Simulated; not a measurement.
# Band-structure calculation, with input and output: CsGa

CsGa (2 atoms in the cell), computed with DFT, r2SCAN, PAW with the program's default frozen-core files, scalar-relativistic, no spin polarisation.

Its volume is 0.90 times that of the source entry. It belongs to a series of runs on one base structure; here: volume scaled by 0.9, PAW files. Figures and captions count atoms from 1; the log counts them from 0 in places.

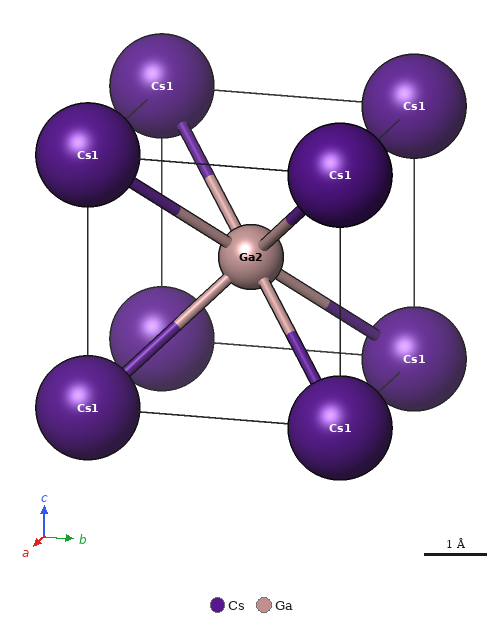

Fig. 1: The structure (ball-and-stick view of the cell of the calculation, seen slightly off an axis; atoms are numbered from 1 in the order of the input). Near neighbours in the crystal (not all of them lie inside the picture): Cs has 8 Ga at 3.69 Å; Ga has 8 Cs at 3.69 Å.

## Input
```yaml
crystal:
  lattice:
    - [4.259792154, 0.0, 0.0]
    - [0.0, 4.259792154, 0.0]
    - [0.0, 0.0, 4.259792154]
  atoms:
    - { symbol: Cs, position: [0.0, 0.0, 0.0] }
    - { symbol: Ga, position: [0.5, 0.5, 0.5] }
kpoints:
  mp_grid: { grid: [8, 8, 8] }
  band_path:
    path:
      - [0.0, 0.0, 0.0]
      - [0.0, 0.5, 0.0]
      - [0.5, 0.5, 0.0]
      - [0.0, 0.0, 0.0]
      - [0.5, 0.5, 0.5]
      - [0.0, 0.5, 0.0]
      - [0.5, 0.5, 0.5]
      - [0.5, 0.5, 0.0]
    npoints: 14
scf:
  occupations: { method: fermi_dirac, width: 0.05 }
hamiltonian:
  xc: r2scan
  pseudopotentials: { kind: paw }
output:
  forces: true
  stress: true
  eigenvalues: true
  populations: true
  bader: true
  write_density: true
  write_potential: true
  elf: true
  volumetric_format: npy
```

Machine: 1 thread of Intel Xeon (Granite Rapids), 128 GiB of memory available, shared host.

Launch command:
```bash
dft run input.yaml --threads 1 --pin off --max-ram 2048MiB --backend cpu --events-out ev --progress --plain --runs-dir out
```

## Log
```
Engine: dft, x86_64-unknown-linux-gnu
Pseudopotentials: kind: paw
Pseudopotential: Cs, paw, valence charge 9, recommended cutoff 500 eV (meta_gga), Cs.paw
Pseudopotential: Ga, paw, valence charge 13, recommended cutoff 500 eV (meta_gga), Ga.paw
Functional definition: r2SCAN
  parameter k0 = 0.174
  parameter k1 = 0.065
  parameter a1 = 4.9479
  exchange = r2scan_x(k0 = k0, k1 = k1, a1 = a1)
  correlation = r2scan_c
Crystal: 2 atoms, lattice volume = 77.297 Å³
Basis set: ecut = 500 eV, 1935 PW (Γ), exchange–correlation on 128×128×128 points (64 copies of the dense FFT grid, shifted against one another)
Bands: 15, of which v1, the nominal top of the filled ones, is band 11 counted from 1 (10 counted from 0)
Symmetry: 48 space group operations
Space group: Pm-3m (ITA 221), of the structure as read, at distance tolerance 4.3e-5 Å
k-points: 35 of 512
Non-local potential: Cs, projectors of the file, l = 0: 3, l = 1: 2, l = 2: 2, l = 3: 2
Non-local potential: Ga, projectors of the file, l = 0: 2, l = 1: 2, l = 2: 3, l = 3: 1
PAW form: soft (Blöchl's): semilocal exchange-correlation on the pseudo side does not see the compensation charge
PAW frozen core: Cs, regenerated for the run's functional (the file was generated under x = pbe(κ = 0.804, μ = 0.2195149727645171), c = pbe(β = 0.06672455060314922))
PAW frozen core: Ga, regenerated for the run's functional (the file was generated under x = pbe(κ = 0.804, μ = 0.2195149727645171), c = pbe(β = 0.06672455060314922))
PAW one-centre angular grid: Cs, 302 points (default); XC on 160 Gauss nodes
PAW one-centre angular grid: Ga, 590 points (default); XC on 160 Gauss nodes
Initial density: superposition of atomic densities (neutral atoms: chi_scale 0, normalization atom), corrected by the library's trained network
Initial wavefunctions: pseudopotential atomic-orbital guess
Functional: x = r2scan, c = r2scan; τ floored in thin density (d = 2e-4 eV/Å³)
SCF iter   1: F=—  HF=-9475.371645 eV  |F-HF|=—  |Δ(HF+E_count)|=         —  Δρ=5.21e-3  dr2=1.58e-2  dr2_τ=5.96e-4  ethr=1.77e-3  ⟨swp⟩=7.1  Hψ=3129  notcnv=0
preconditioner: auto → Kerker (q_TF=auto, 2.213 Å⁻¹)  [metal: Δε(μ)=0.018 eV  Ē_g=14.269 eV  σ=0.050 eV  W_gap=0.09  n_scr=18 (ndim 8)  ℏωp=18.9 eV  f_vac=0.000  D(μ)=2.27/eV (n_scr^D=18)]
SCF iter   2: F=—  HF=-9475.379939 eV  |F-HF|=—  |Δ(HF+E_count)|=   8.29e-3  Δρ=1.67e-3  dr2=3.19e-3  dr2_τ=1.05e-4  ethr=7.18e-5  ⟨swp⟩=2.0  Hψ=1294  notcnv=0  defer=1
SCF iter   3: F=—  HF=-9475.379317 eV  |F-HF|=—  |Δ(HF+E_count)|=   6.22e-4  Δρ=1.26e-3  dr2=1.70e-3  dr2_τ=4.80e-5  ethr=1.45e-5  ⟨swp⟩=2.0  Hψ=699  notcnv=0  defer=1
SCF iter   4: F=—  HF=-9475.378991 eV  |F-HF|=—  |Δ(HF+E_count)|=   3.26e-4  Δρ=2.73e-4  dr2=1.44e-4  dr2_τ=2.49e-6  ethr=7.73e-6  ⟨swp⟩=2.0  Hψ=824  notcnv=0  defer=1
SCF iter   5: F=—  HF=-9475.378987 eV  |F-HF|=—  |Δ(HF+E_count)|=   4.01e-6  Δρ=7.66e-5  dr2=9.68e-6  dr2_τ=1.55e-7  ethr=6.55e-7  ⟨swp⟩=2.6  Hψ=913  notcnv=0  defer=1
SCF iter   6: F=—  HF=-9475.378992 eV  |F-HF|=—  |Δ(HF+E_count)|=   4.90e-6  Δρ=2.13e-5  dr2=3.60e-7  dr2_τ=2.40e-8  ethr=4.40e-8  ⟨swp⟩=2.0  Hψ=725  notcnv=0  defer=1
SCF iter   7: F=-9475.378992 eV  HF=-9475.378992 eV  |F-HF|=2.09e-8  |Δ(HF+E_count)|=   4.82e-7  Δρ=6.24e-6  dr2=3.35e-8  dr2_τ=3.06e-10  ethr=4.55e-10  ⟨swp⟩=10.0  Hψ=4170  notcnv=0
SCF 1 converged in 7 iterations: F = -9475.378992 eV  dr2 = 3.35e-8
  greatest PAW one-centre occupation: 0.994 electrons in one spin orbital (limit 2), on the Ga atom at site 1 (counted from 0), in its partial waves of l = 2
```

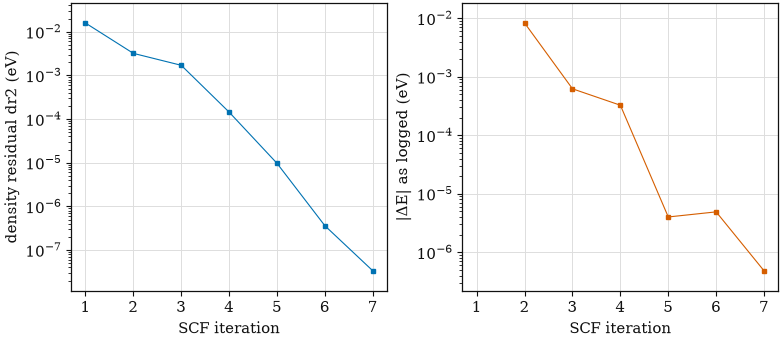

Fig. 2: Convergence of the self-consistent field: density residual dr2 and size of the energy change against the SCF iteration. The residual falls at every step.

```
NSCF: frozen V_eff on 99 k-points
SCF converged after 7 iterations
Free energy (F): -9475.378992 eV
Harris-Foulkes:  -9475.378992 eV  (|F-HF|=2.09e-8)
Internal energy: -9475.360371 eV  (E = F + TS)
E sigma→0 (E₀):  -9475.369681 eV
Entropy (-TS):   -0.018621 eV (-9.311 meV/atom)
Fermi energy:    6.159368 eV
--- Per-component energies (eV) ---
  E_band       = -136.941429
  E_kinetic    = 256.385676
  E_local      = -2478.141795  (includes V_loc(G=0)·N_el)
  E_nonlocal   = 451.537776
  E_hartree    = 1126.903045
  E_xc         = -224.300545
  E_vxc        = -196.433471  (∫ρ·V_xc dr)
  E_paw        = -7091.086533  (= ΣΔE_a)
  E_vpaw       = -434.043258  (= ΣTr[D̂ρ^β])
  E_aug_tail   = -0.000041  (compensation charges beyond the density's cutoff)
  E_vtau       = 9.944985  (kinetic-family band-sum trace: ∫τ·v_τ [+ j·A + Jᵃ·Aᵃ] dr)
  E_ewald      = -1516.054763
  E_core_change = -0.603191  (= ΣΔE_core)
  E_smearing   = -0.018621  (= −TS)
  E_closure    = 0.000000  (closes the sum)
  Σ components = -9475.378992   (vs F -9475.378992, Δ=0.00e0)
--- Forces (eV/Å), atoms counted from 1 ---
  atom   1  Cs    -0.00000000     0.00000000    -0.00000000
  atom   2  Ga     0.00000000     0.00000000     0.00000000
  max |Σ_I F_I| component: 1.15e-29 eV/Å
--- Stress (GPa, compression-positive) ---
        1.245337       0.000000       0.000000
        0.000000       1.245337       0.000000
        0.000000       0.000000       1.245337
  P = ⅓ Tr σ = 1.2453 GPa (12.453 kbar)
--- Band table (eV; the first three rows and the last of 35) ---
  k-point 0: bands = ["-17.0513", "-9.4108", "-9.4108", "-9.4055", "-9.4055", "-9.4055", "-3.3014", "-3.3014", "-3.3014", "-0.4523", "8.2639", "8.2639", "8.7091", "8.7091", "8.7091"]
  k-point 1: bands = ["-17.0427", "-9.4108", "-9.4091", "-9.4063", "-9.4063", "-9.4054", "-3.4806", "-3.2864", "-3.2864", "-0.2422", "7.4131", "8.3696", "8.5689", "8.5689", "9.2795"]
  k-point 2: bands = ["-17.0219", "-9.4105", "-9.4082", "-9.4082", "-9.4053", "-9.4049", "-3.8481", "-3.2496", "-3.2496", "0.2409", "6.1604", "8.2477", "8.2477", "8.6710", "10.4222"]
  k-point 34: bands = ["-16.8860", "-9.4170", "-9.4170", "-9.4170", "-9.3912", "-9.3912", "-3.7577", "-3.7577", "-3.7577", "1.3142", "5.0711", "5.0711", "5.0711", "13.1954", "13.1954"]
--- Löwdin populations: 2 sites ---
  site symbol       q [e]
     0     Cs      8.1717
     1     Ga     13.7129
  spilling = 0.005248 (of n_electrons = 22.000000)
--- Bader charges: 2 sites ---
  site symbol  charge [e]  shift [e]
     0     Cs      0.5380     0.0000
     1     Ga     -0.5380     0.0000
  estimated error of the sums over rays = 8.9e-5 e
```

## File bader_charges.tsv
```
# site	symbol	x_ang	y_ang	z_ang	partial_charge_e	electrons	volume_ang3	relative_density_drop	shared_charge_e	partial_wave_shift_e
# quadrature_error_electrons = 8.9e-5
0	Cs	0.0000	0.0000	0.0000	0.53798	54.46202	37.08	-	0.53798	0.00000
1	Ga	2.1299	2.1299	2.1299	-0.53798	31.53798	40.21	-	-0.53798	0.00000
```

## File populations.tsv
```
# site	symbol	l	j	q
# orbitals = lowdin
# n_electrons = 22.000000
# spilling = 0.005248
0	Cs	0_5S	-	1.903218
0	Cs	0_6S	-	0.391525
0	Cs	1_5P	-	5.876929
1	Ga	0_4S	-	1.747241
1	Ga	1_4P	-	1.966708
1	Ga	2_3D	-	9.998913
```

## File rho_z.tsv
```
# z_ang	rho[e/angstrom^3]
# format = dft-planar-average/11
# lattice	4.259792154	0.000000000	0.000000000
# lattice	0.000000000	4.259792154	0.000000000
# lattice	0.000000000	0.000000000	4.259792154
# sites	2
# site	55	0.000000000	0.000000000	0.000000000
# site	31	2.129896077	2.129896077	2.129896077
0.000000	2.539660e-1
0.133119	2.544946e-1
0.266237	2.545332e-1
0.399356	2.499875e-1
0.532474	2.361514e-1
0.665593	2.115053e-1
0.798711	1.799619e-1
0.931830	1.492447e-1
1.064948	1.265049e-1
1.198067	1.159346e-1
1.331185	1.192983e-1
1.464304	1.395488e-1
1.597422	1.904803e-1
1.730541	3.116900e-1
1.863659	5.482892e-1
1.996778	8.445127e-1
2.129896	9.894320e-1
2.263015	8.445127e-1
2.396133	5.482892e-1
2.529252	3.116900e-1
2.662370	1.904803e-1
2.795489	1.395488e-1
2.928607	1.192983e-1
3.061726	1.159346e-1
3.194844	1.265049e-1
3.327963	1.492447e-1
3.461081	1.799619e-1
3.594200	2.115053e-1
3.727318	2.361514e-1
3.860437	2.499875e-1
3.993555	2.545332e-1
4.126674	2.544946e-1
```

## File v_z.tsv
```
# z_ang	v_es[eV]	v_tot[eV]
# format = dft-planar-average/11
# xc	r2scan
# density_cutoff_ev	2000
# datasets	Cs=:simpson_from_first_knot:soft:shift=0	Ga=:simpson_from_first_knot:soft:shift=0
# lattice	4.259792154	0.000000000	0.000000000
# lattice	0.000000000	4.259792154	0.000000000
# lattice	0.000000000	0.000000000	4.259792154
# sites	2
# site	55	0.000000000	0.000000000	0.000000000
# site	31	2.129896077	2.129896077	2.129896077
0.000000	1.247194e0	-8.668141e0
0.133119	1.317660e0	-8.425688e0
0.266237	1.530275e0	-8.123530e0
0.399356	1.888303e0	-7.589975e0
0.532474	2.409631e0	-6.722564e0
0.665593	3.110972e0	-5.678851e0
0.798711	3.972750e0	-4.475139e0
0.931830	4.871959e0	-3.279401e0
1.064948	5.582083e0	-2.349308e0
1.198067	5.851567e0	-1.944916e0
1.331185	5.654054e0	-2.098944e0
1.464304	5.232707e0	-2.610172e0
1.597422	4.795598e0	-3.251236e0
1.730541	4.435554e0	-3.929973e0
1.863659	4.172500e0	-4.439893e0
1.996778	4.013178e0	-4.710732e0
2.129896	3.959507e0	-4.753365e0
2.263015	4.013178e0	-4.710732e0
2.396133	4.172500e0	-4.439893e0
2.529252	4.435554e0	-3.929973e0
2.662370	4.795598e0	-3.251236e0
2.795489	5.232707e0	-2.610172e0
2.928607	5.654054e0	-2.098944e0
3.061726	5.851567e0	-1.944916e0
3.194844	5.582083e0	-2.349308e0
3.327963	4.871959e0	-3.279401e0
3.461081	3.972750e0	-4.475139e0
3.594200	3.110972e0	-5.678851e0
3.727318	2.409631e0	-6.722564e0
3.860437	1.888303e0	-7.589975e0
3.993555	1.530275e0	-8.123530e0
4.126674	1.317660e0	-8.425688e0
```

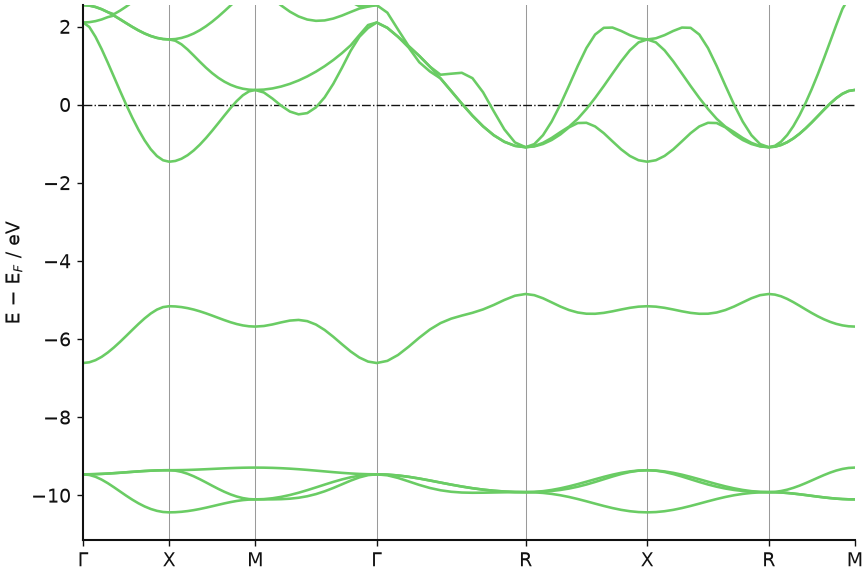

Fig. 3: Band structure along Γ–X–M–Γ–R–X–R–M, with energies from the Fermi level. Bands cross the Fermi level: a metal at this level of theory.

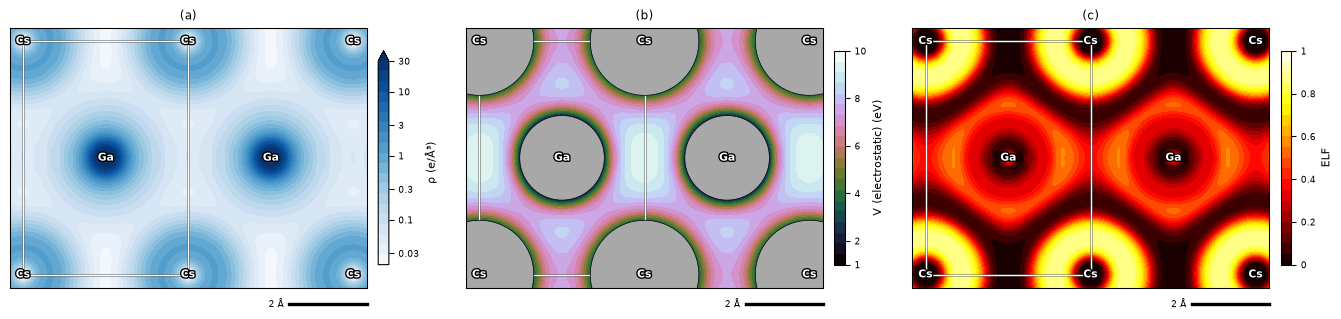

Fig. 4: (a) valence electron density; (b) electrostatic potential energy of an electron; (c) ELF on the (101) plane of the conventional cell. Grey discs, where drawn, cover atomic cores. The plane passes through Cs and Ga nuclei. Cs–Ga (3.69 Å): ρ is about 0.07 e/Å³ halfway; the ELF is about 0.05 at the midpoint (no localised pair between them). Away from the nuclei the density in this plane falls to 0.03 e/Å³ at its lowest. The strong features right at Cs and Ga lie inside the PAW spheres (semicore, d or f shells) and say nothing about bonding. Outside the cores the potential energy rises away from the atoms and is highest about 2.1 Å from the nearest atoms; outside the discs it spans about 8 eV, and its zero is arbitrary. In a PAW calculation such maps are meaningful between the atoms, not at the nuclei.

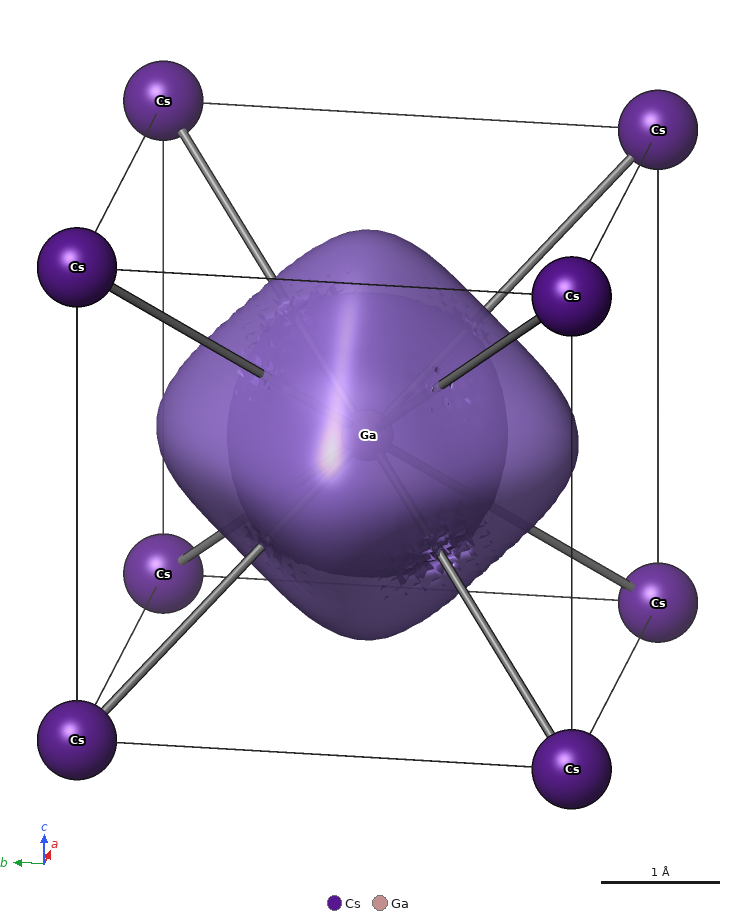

Fig. 5: Isosurface of the ELF at 0.45 (purple), seen at an oblique angle. Core shells and regions of very low density are left out. Sticks mark near contacts. The outline is the cell set on symmetry axes. Along the contacts the grid gives the following. Cs–Ga (3.69 Å): the ELF is about 0.05 at the midpoint (no localised pair between them).

## Key numbers

```csv
quantity,value
outcome,converged
space group (tolerance 0.01 Å),Pm-3m (221)
electrons treated,22
free energy,−9475.3790 eV
Fermi energy,6.159 eV
pressure,1.25 GPa
electronic character,metal
largest force (length of the vector),under 0.001 eV/Å
wall time,20 s
peak memory,0.56 GiB
```
